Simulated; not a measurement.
# The Ga2Se2 bilayer (AB) between two gates, part 2 of 3

How do the bands of the Ga2Se2 bilayer (AB) follow a displacement field between two gates?

Plane-wave DFT, PBE-D3(BJ), built-in PAW (set soft_1); PAW set soft_1 (the session's first sound run).

So far. Step 2 (Relaxing the slab): The lattice constant a goes from 3.822 to 3.771 Å.

## Step 3: Gated layer, displacement field 0

The slab is cut off from its images along the normal. Two sheets of opposite charge stand for the gates, so the stack stays neutral in a displacement field; barriers ahead of the sheets keep electrons from leaking to them. The uncharged case sets the zero.

The cell differs from the one that the last finished run ended in (c 55.438 → 54.956 Å).

input.yaml

```yaml
crystal:
  lattice:
    - [3.7711313932, 0.0, 0.0]
    - [-1.8855656966, 3.2658955875, 0.0]
    - [0.0, 0.0, 54.9559129146]
  atoms:
    - { symbol: Se, position: [0.3333333333, 0.6666666667, 0.3839441269] }
    - { symbol: Ga, position: [0.0, 0.0, 0.4054308597] }
    - { symbol: Ga, position: [0.0, 0.0, 0.449920689] }
    - { symbol: Se, position: [0.3333333333, 0.6666666667, 0.4713407153] }
    - { symbol: Se, position: [0.6666666667, 0.3333333333, 0.5286397999] }
    - { symbol: Ga, position: [0.3333333333, 0.6666666667, 0.5500816698] }
    - { symbol: Ga, position: [0.3333333333, 0.6666666667, 0.5945696117] }
    - { symbol: Se, position: [0.6666666667, 0.3333333333, 0.6160558731] }
  periodic: [true, true, false]
  symmetry: { detect: true }
kpoints:
  mp_grid: { grid: [24, 24, 1] }
  band_path:
    path: [[0, 0, 0], [0.5, 0, 0], [0.33333333, 0.33333333, 0], [0, 0, 0]]
    npoints: 16
hamiltonian:
  xc: pbe
  dispersion: d3bj
  pseudopotentials: { kind: paw, paw: { folder: soft_1 } }
scf:
  occupations: { method: fermi_dirac, width: 0.02585 }
  convergence: { dr2_threshold: 1.0e-10 }
output:
  forces: true
  eigenvalues: true
  dos: { projected: true, e_range: [-3, 3], de: 0.01 }
  write_potential: true
  write_density: true
  volumetric_format: npy
  elf: true
external_charges:
  - { charge: 0, barrier: 10, axis: 3, height: 37.356, sigma: 0.25 }
  - { charge: 0, barrier: 10, axis: 3, height: 17.6, sigma: 0.25 }
```

Run with:

```bash
> dft run input.yaml --threads 4 --pin off --max-ram 16384MiB --backend cpu --events-out ev --progress --plain --runs-dir out
```

Numbers of over 12 decimals in the logs are rounded to 6 here.

The program printed:

```text
[...]
Crystal: 8 atoms, lattice volume = 676.844 Å³
Basis set: ecut = 420 eV, 13275 PW (Γ), exchange–correlation on 54×54×750 points (8 copies of the dense FFT grid, shifted against one another)
Bands: 70, of which v1, the nominal top of the filled ones, is band 58 counted from 1 (57 counted from 0)
Symmetry: 6 space group operations
[...]
k-points: 61 of 576 (time reversal used)
[...]
SCF iter  16: F=-37015.169213 eV  HF=-37015.169213 eV  |F-HF|=5.09e-11  |Δ(HF+E_count)|=    0.00e0  Δρ=3.86e-8  dr2=7.18e-11  ethr=1.00e-12  ⟨swp⟩=8.1  Hψ=24107  notcnv=0
SCF 1 converged in 16 iterations: F = -37015.169213 eV  dr2 = 7.18e-11
[...]
NSCF: frozen V_eff on 49 k-points
[...]
SCF converged after 16 iterations
Free energy (F): -37015.169213 eV
[...]
Internal energy: -37015.169213 eV  (E = F + TS)
E sigma→0 (E₀):  -37015.169213 eV
Fermi energy:    -4.616440 eV
[...]
--- Forces (eV/Å), atoms and charges each counted from 1 ---
  atom   1  Se     0.00000000     0.00000000     0.00585075
  atom   2  Ga     0.00000000     0.00000000     0.00215971
  atom   3  Ga     0.00000000     0.00000000    -0.00015648
  atom   4  Se     0.00000000     0.00000000     0.00028763
  atom   5  Se    -0.00000000     0.00000000    -0.00024924
  atom   6  Ga     0.00000000     0.00000000     0.00015455
  atom   7  Ga     0.00000000     0.00000000    -0.00220525
  atom   8  Se     0.00000000     0.00000000    -0.00584855
  external charge   1     0.00000000     0.00000000     0.00779918
  external charge   2     0.00000000     0.00000000    -0.00779125
  max |Σ_I F_I| component, the external charges' with the atoms': 1.05e-6 eV/Å
--- Band table (eV; the first three rows and the last of 61) ---
  k-point 0: bands = [... 54 lower, -6.2380, -6.1888, -6.1888, -5.4619, -3.9077, -3.3578, -2.7997, -2.7679, ... 8 higher]
  k-point 1: bands = [... 54 lower, -6.2659, -6.2143, -6.1190, -5.4353, -3.7468, -3.2491, -2.6693, -2.6350, ... 8 higher]
  k-point 2: bands = [... 54 lower, -6.3454, -6.2877, -6.0477, -5.4123, -3.3877, -2.9958, -2.3711, -2.3310, ... 8 higher]
  k-point 60: bands = [... 54 lower, -7.4318, -7.3316, -7.2174, -7.0753, -3.2770, -3.1820, -2.4544, -2.4188, ... 8 higher]
```

Elapsed: 3.7 min, on 4 threads of Arm Neoverse V1, shared host; peak memory 2.9 GiB.

This step gave:

```yaml
gap_on_the_k_mesh: 1.505 eV
gap_along_the_path: 1.505 eV
smallest_direct_gap_along_the_path: 1.554 eV
gap_the_smaller_of_path_and_mesh: 1.505 eV
potential_beyond_the_upper_barrier_and_gate_less_the_barrier_from_the_fermi_level: 4.604 eV
```

The electron's electrostatic potential energy less the Fermi level oscillates, so the rows of the table below give means over windows of 5 Å about each position, cut where the curve ends. Its maxima inside the range that stand out by 2 % of the span (Å: eV): 23.4: 0.483, 27.4: 0.861, 31.5: 0.458. Its minima: 21.7: -1.84, 25.4: -1.86, 29.6: -1.88, 33.3: -1.87.

Running mean over a fixed 2.8 Å (it still follows the layers) of the planar mean; beyond a gate it holds the 10 eV model barrier. Electron's electrostatic potential energy less the Fermi level against z; means over each step:

```
z (Å)  electron's electrostatic potential energy less the Fermi level (eV)
    5                                                                 14.6
   10                                                                 14.6
   15                                                                 14.0
   20                                                                 2.26
   25                                                               -0.546
   30                                                               -0.582
   35                                                                 2.33
   40                                                                 14.0
   45                                                                 14.6
   50                                                                 14.6
```

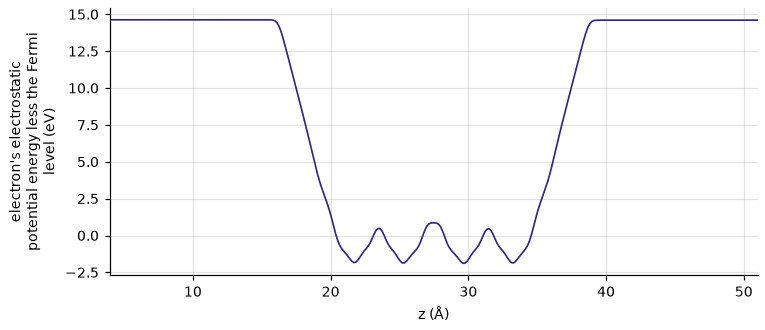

Electron's electrostatic potential energy less the Fermi level against z.

The density of states has structure finer than the step of the table below, so its rows give means over 0.5 eV, whole bins alone (the curve runs from -3 to 2.7 eV). Peaks (eV: height): -2.92: 13.0, -2.67: 14.3, -2.44: 10.4, -2.34: 9.35, -1.38: 9.84, -0.80: 5.88, 2.19: 10.4.

Density of states against energy, zero at the Fermi level of the run, which the smearing sets inside the gap; means over each step:

| energy (eV) | density of states (states/eV a cell) |
| --- | --- |
| -2.5 | 8.21 |
| -2.0 | 4.51 |
| -1.5 | 2.85 |
| -1.0 | 1.06 |
| -0.5 | 0 |
| 0.0 | 0 |
| 0.5 | 0.00148 |
| 1.0 | 1.07 |
| 1.5 | 5.47 |
| 2.0 | 7.39 |

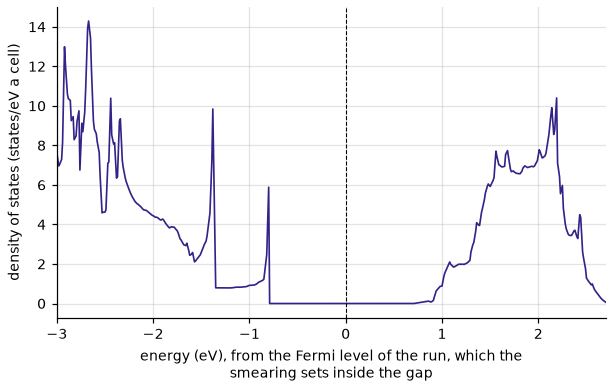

Density of states against energy.

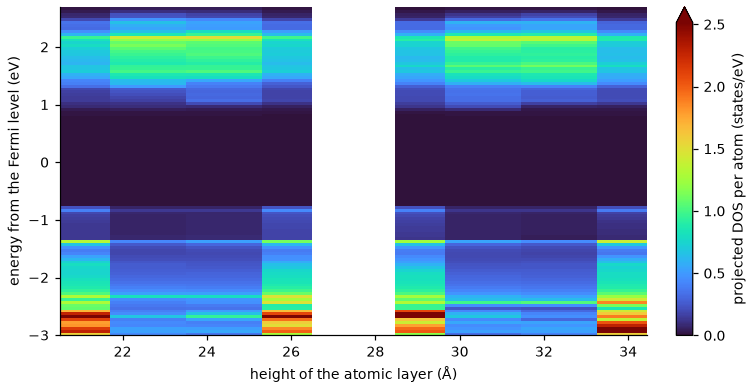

Projected DOS per atom over height of the atomic layer and energy from the Fermi level. Layers: Se Ga Ga Se Se Ga Ga Se from below.

Electronic bands along the path, in eV, zero at the Fermi level of the run, which the smearing sets inside the gap:

```
point  band 55  band 56  band 57  band 58  band 59  band 60  band 61  band 62
    Γ    -1.62    -1.57    -1.57    -0.85     0.71     1.26     1.82     1.85
    M    -2.84    -2.74    -2.49    -2.36     0.91     1.00     1.29     1.39
    K    -2.82    -2.72    -2.60    -2.46     1.34     1.43     2.16     2.20
    Γ    -1.62    -1.57    -1.57    -0.85     0.71     1.26     1.82     1.85
```

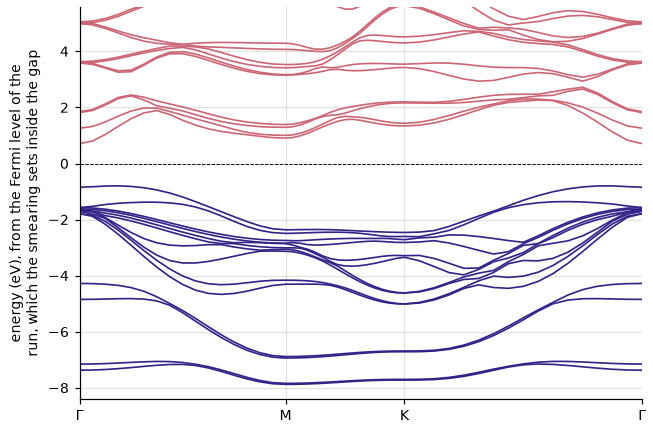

Electronic bands along the path; lines of filled and empty bands in two colours.

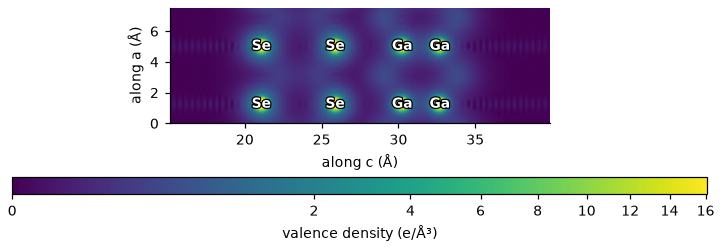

Valence density in the ca plane at fractional y = 0.667, with atoms of Se and Ga within 0.2 Å of it. It is the smooth field of the valence electrons, not physical close to the nuclei. The colour scale is stretched toward low values. The far vacuum is left out of the map.

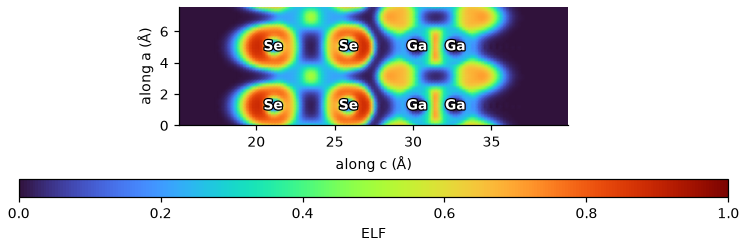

ELF in the ca plane at fractional y = 0.667, with atoms of Se and Ga within 0.2 Å of it. It is the smooth field of the valence electrons, not physical close to the nuclei. The far vacuum is left out of the map.

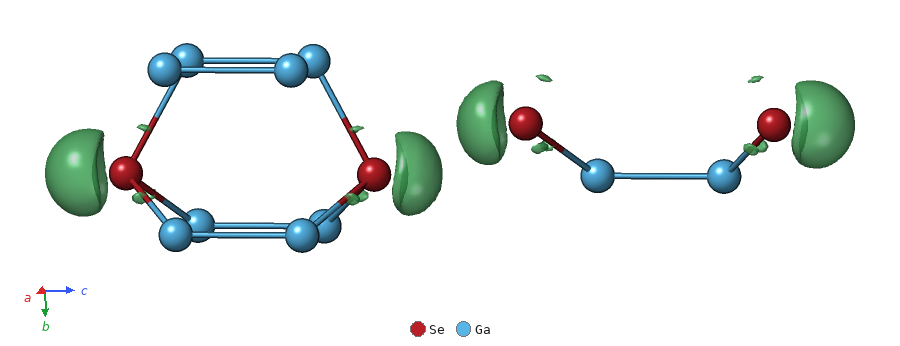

Surface of ELF = 0.81.

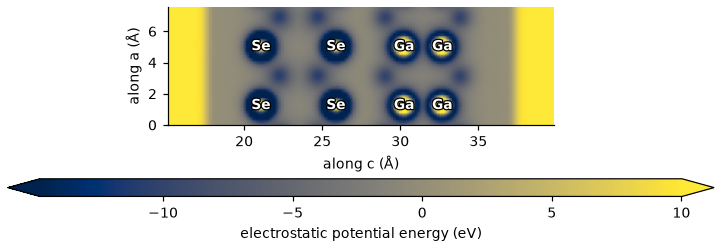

Electrostatic potential energy in the ca plane at fractional y = 0.667, with atoms of Se and Ga within 0.2 Å of it. With pseudopotentials it is smooth inside the atoms' cores, unlike the true potential. The far vacuum is left out of the map.

The gap, the smaller of path and mesh, is 1.505 eV.

## Step 4: Gated layer, displacement field 0.905 V/nm

input.yaml: that of step 3 with these lines changed.

```diff
@@ -31,3 +31,2 @@
   eigenvalues: true
-  dos: { projected: true, e_range: [-3, 3], de: 0.01 }
   write_potential: true
@@ -35,5 +34,6 @@
   volumetric_format: npy
-  elf: true
 external_charges:
   - { charge: 0, barrier: 10, axis: 3, height: 37.356, sigma: 0.25 }
+  - { charge: -0.006158, axis: 3, height: 38.856, sigma: 0.5 }
   - { charge: 0, barrier: 10, axis: 3, height: 17.6, sigma: 0.25 }
+  - { charge: 0.006158, axis: 3, height: 16.1, sigma: 0.5 }
```

The program printed:

```text
[...]
Crystal: 8 atoms, lattice volume = 676.844 Å³
Basis set: ecut = 420 eV, 13275 PW (Γ), exchange–correlation on 54×54×750 points (8 copies of the dense FFT grid, shifted against one another)
Bands: 70, of which v1, the nominal top of the filled ones, is band 58 counted from 1 (57 counted from 0)
Symmetry: 6 space group operations
[...]
k-points: 61 of 576 (time reversal used)
[...]
SCF iter  16: F=-37015.166949 eV  HF=-37015.166949 eV  |F-HF|=8.80e-10  |Δ(HF+E_count)|=  3.78e-10  Δρ=7.10e-8  dr2=9.39e-11  ethr=1.00e-12  ⟨swp⟩=19.6  Hψ=37822  notcnv=0
SCF 1 converged in 16 iterations: F = -37015.166949 eV  dr2 = 9.39e-11
[...]
SCF converged after 16 iterations
Free energy (F): -37015.166949 eV
[...]
Internal energy: -37015.166949 eV  (E = F + TS)
E sigma→0 (E₀):  -37015.166949 eV
Fermi energy:    -4.617857 eV
[...]
--- Forces (eV/Å), atoms and charges each counted from 1 ---
  atom   1  Se    -0.00000000     0.00000000    -0.00767500
  atom   2  Ga     0.00000000     0.00000000     0.01564228
  atom   3  Ga     0.00000000     0.00000000     0.01257799
  atom   4  Se     0.00000000     0.00000000    -0.01171670
  atom   5  Se    -0.00000000     0.00000000    -0.01331671
  atom   6  Ga     0.00000000     0.00000000     0.01271559
  atom   7  Ga     0.00000000     0.00000000     0.01151932
  atom   8  Se    -0.00000000     0.00000000    -0.01885429
  external charge   1     0.00000000     0.00000000     0.00736264
  external charge   2     0.00000000     0.00000000    -0.00027875
  external charge   3     0.00000000     0.00000000    -0.00825663
  external charge   4     0.00000000     0.00000000     0.00027837
  max |Σ_I F_I| component, the external charges' with the atoms': 1.88e-6 eV/Å
--- Band table (eV; the first three rows and the last of 61) ---
  k-point 0: bands = [... 54 lower, -6.2502, -6.1653, -6.1653, -5.4598, -3.9125, -3.3539, -2.8285, -2.7406, ... 8 higher]
  k-point 1: bands = [... 54 lower, -6.2774, -6.1917, -6.1201, -5.4333, -3.7520, -3.2448, -2.6974, -2.6084, ... 8 higher]
  k-point 2: bands = [... 54 lower, -6.3556, -6.2671, -6.0496, -5.4104, -3.3938, -2.9908, -2.3970, -2.3064, ... 8 higher]
  k-point 60: bands = [... 54 lower, -7.4391, -7.3848, -7.1632, -7.0818, -3.2347, -3.2318, -2.4635, -2.4051, ... 8 higher]
```

The job ended after 3.5 min (4 threads; peak memory 2.5 GiB; 14 min of CPU time).

Numbers from this step:

- gap on the k-mesh: 1.498 eV
- gap along the path: 1.499 eV
- smallest direct gap along the path: 1.547 eV
- gap, the smaller of path and mesh: 1.498 eV
- potential beyond the upper barrier and gate, less the barrier, from the Fermi level: 5.023 eV

The electronic bands at the labelled points (eV, zero at the Fermi level of the run, which the smearing sets inside the gap):

| point | band 55 | band 56 | band 57 | band 58 | band 59 | band 60 | band 61 | band 62 |
| --- | --- | --- | --- | --- | --- | --- | --- | --- |
| Γ | -1.63 | -1.55 | -1.55 | -0.84 | 0.71 | 1.26 | 1.79 | 1.88 |
| M | -2.85 | -2.73 | -2.46 | -2.38 | 0.90 | 1.01 | 1.27 | 1.41 |
| K | -2.82 | -2.77 | -2.55 | -2.46 | 1.38 | 1.39 | 2.15 | 2.21 |
| Γ | -1.63 | -1.55 | -1.55 | -0.84 | 0.71 | 1.26 | 1.79 | 1.88 |

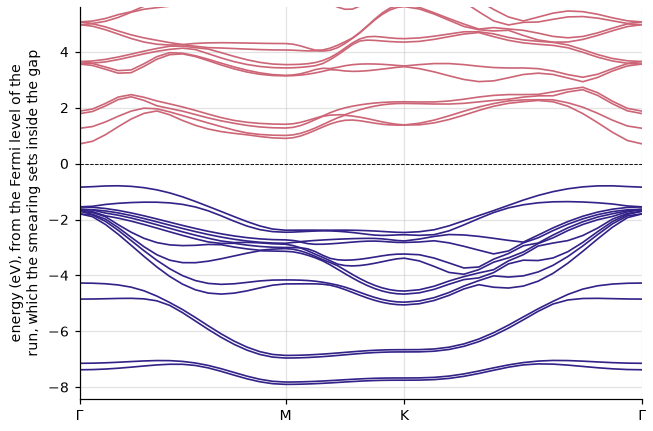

Electronic bands along the path; lines of filled and empty bands in two colours.

The gap, the smaller of path and mesh, is 1.498 eV.

## Step 5: Gated layer, displacement field 1.81 V/nm

input.yaml: that of step 4 with these lines changed.

```diff
@@ -36,4 +36,4 @@
   - { charge: 0, barrier: 10, axis: 3, height: 37.356, sigma: 0.25 }
-  - { charge: -0.006158, axis: 3, height: 38.856, sigma: 0.5 }
+  - { charge: -0.012316, axis: 3, height: 38.856, sigma: 0.5 }
   - { charge: 0, barrier: 10, axis: 3, height: 17.6, sigma: 0.25 }
-  - { charge: 0.006158, axis: 3, height: 16.1, sigma: 0.5 }
+  - { charge: 0.012316, axis: 3, height: 16.1, sigma: 0.5 }
```

The program printed:

```text
[...]
Crystal: 8 atoms, lattice volume = 676.844 Å³
Basis set: ecut = 420 eV, 13275 PW (Γ), exchange–correlation on 54×54×750 points (8 copies of the dense FFT grid, shifted against one another)
Bands: 70, of which v1, the nominal top of the filled ones, is band 58 counted from 1 (57 counted from 0)
Symmetry: 6 space group operations
[...]
k-points: 61 of 576 (time reversal used)
[...]
--- Band table (eV; the first three rows and the last of 61) ---
  k-point 0: bands = [... 54 lower, -6.2464, -6.1096, -6.1096, -5.4529, -3.9268, -3.3433, -2.8787, -2.6919, ... 8 higher]
  k-point 1: bands = [... 54 lower, -6.2745, -6.1367, -6.1242, -5.4258, -3.7679, -3.2327, -2.7479, -2.5595, ... 8 higher]
  k-point 2: bands = [... 54 lower, -6.3548, -6.2138, -6.0584, -5.4020, -3.4139, -2.9748, -2.4479, -2.2574, ... 8 higher]
  k-point 60: bands = [... 54 lower, -7.4587, -7.4388, -7.1088, -7.0746, -3.2885, -3.1899, -2.5074, -2.3577, ... 8 higher]
[key lines of the parts left out:]
SCF converged after 17 iterations
Free energy (F): -37015.159851 eV
Fermi energy:    -4.620577 eV
```

Wall time 3.8 min (4 threads); peak memory 2.5 GiB; 15 min of CPU time.

The gap, the smaller of path and mesh, is 1.475 eV.

## Step 6: Gated layer, displacement field 2.71 V/nm

input.yaml: that of step 5 with these lines changed.

```diff
@@ -36,4 +36,4 @@
   - { charge: 0, barrier: 10, axis: 3, height: 37.356, sigma: 0.25 }
-  - { charge: -0.012316, axis: 3, height: 38.856, sigma: 0.5 }
+  - { charge: -0.018474, axis: 3, height: 38.856, sigma: 0.5 }
   - { charge: 0, barrier: 10, axis: 3, height: 17.6, sigma: 0.25 }
-  - { charge: 0.012316, axis: 3, height: 16.1, sigma: 0.5 }
+  - { charge: 0.018474, axis: 3, height: 16.1, sigma: 0.5 }
```

The program printed:

```text
[...]
Crystal: 8 atoms, lattice volume = 676.844 Å³
Basis set: ecut = 420 eV, 13275 PW (Γ), exchange–correlation on 54×54×750 points (8 copies of the dense FFT grid, shifted against one another)
Bands: 70, of which v1, the nominal top of the filled ones, is band 58 counted from 1 (57 counted from 0)
Symmetry: 6 space group operations
[...]
k-points: 61 of 576 (time reversal used)
[...]
--- Band table (eV; the first three rows and the last of 61) ---
  k-point 0: bands = [... 54 lower, -6.2180, -6.0502, -6.0502, -5.4417, -3.9495, -3.3276, -2.9290, -2.6428, ... 8 higher]
  k-point 1: bands = [... 54 lower, -6.2263, -6.1285, -6.0776, -5.4135, -3.7932, -3.2144, -2.7989, -2.5102, ... 8 higher]
  k-point 2: bands = [... 54 lower, -6.3289, -6.1558, -6.0733, -5.3878, -3.4451, -2.9508, -2.5001, -2.2077, ... 8 higher]
  k-point 60: bands = [... 54 lower, -7.4936, -7.4887, -7.0562, -7.0545, -3.3433, -3.1521, -2.5496, -2.3123, ... 8 higher]
[key lines of the parts left out:]
SCF converged after 17 iterations
Free energy (F): -37015.147922 eV
Fermi energy:    -4.624373 eV
```

Wall time 3.6 min (4 threads); peak memory 2.5 GiB; 14 min of CPU time.

The gap, the smaller of path and mesh, is 1.438 eV.

## Step 7: Gated layer, displacement field 3.62 V/nm

input.yaml: that of step 6 with these lines changed.

```diff
@@ -31,2 +31,3 @@
   eigenvalues: true
+  dos: { projected: true, e_range: [-3, 3], de: 0.01 }
   write_potential: true
@@ -34,6 +35,7 @@
   volumetric_format: npy
+  elf: true
 external_charges:
   - { charge: 0, barrier: 10, axis: 3, height: 37.356, sigma: 0.25 }
-  - { charge: -0.018474, axis: 3, height: 38.856, sigma: 0.5 }
+  - { charge: -0.024632, axis: 3, height: 38.856, sigma: 0.5 }
   - { charge: 0, barrier: 10, axis: 3, height: 17.6, sigma: 0.25 }
-  - { charge: 0.018474, axis: 3, height: 16.1, sigma: 0.5 }
+  - { charge: 0.024632, axis: 3, height: 16.1, sigma: 0.5 }
```

The program printed:

```text
[...]
Crystal: 8 atoms, lattice volume = 676.844 Å³
Basis set: ecut = 420 eV, 13275 PW (Γ), exchange–correlation on 54×54×750 points (8 copies of the dense FFT grid, shifted against one another)
Bands: 70, of which v1, the nominal top of the filled ones, is band 58 counted from 1 (57 counted from 0)
Symmetry: 6 space group operations
[...]
k-points: 61 of 576 (time reversal used)
[...]
--- Band table (eV; the first three rows and the last of 61) ---
  k-point 0: bands = [... 54 lower, -6.1854, -5.9901, -5.9901, -5.4270, -3.9789, -3.3087, -2.9781, -2.5941, ... 8 higher]
  k-point 1: bands = [... 54 lower, -6.1790, -6.1227, -6.0178, -5.3971, -3.8259, -3.1922, -2.8492, -2.4613, ... 8 higher]
  k-point 2: bands = [... 54 lower, -6.2972, -6.0967, -6.0930, -5.3688, -3.4843, -2.9221, -2.5523, -2.1584, ... 8 higher]
  k-point 60: bands = [... 54 lower, -7.5491, -7.5261, -7.0301, -7.0005, -3.3989, -3.1199, -2.5886, -2.2694, ... 8 higher]
[key lines of the parts left out:]
SCF converged after 18 iterations
Free energy (F): -37015.131166 eV
Fermi energy:    -4.629035 eV
```

It took 4 min on 4 threads; peak memory 2.9 GiB.

The gap, the smaller of path and mesh, is 1.389 eV.

(Part 2 of 3 ends here.)

[Logs are printed without paths, hosts, clocks, repeated set-up lines and the standing remarks that a program may print on its own settings, such as how far it seeks lower states.]

[Hosts, paths, dates, database ids (printed as entryN), source tags and the programs' standing remarks are cut or masked in the printed files.]

[Maps of the electrostatic potential energy from the program leave out the sawtooth potential of an applied field or a dipole correction, so their vacuum need not be flat; planar profiles and work functions include it.]
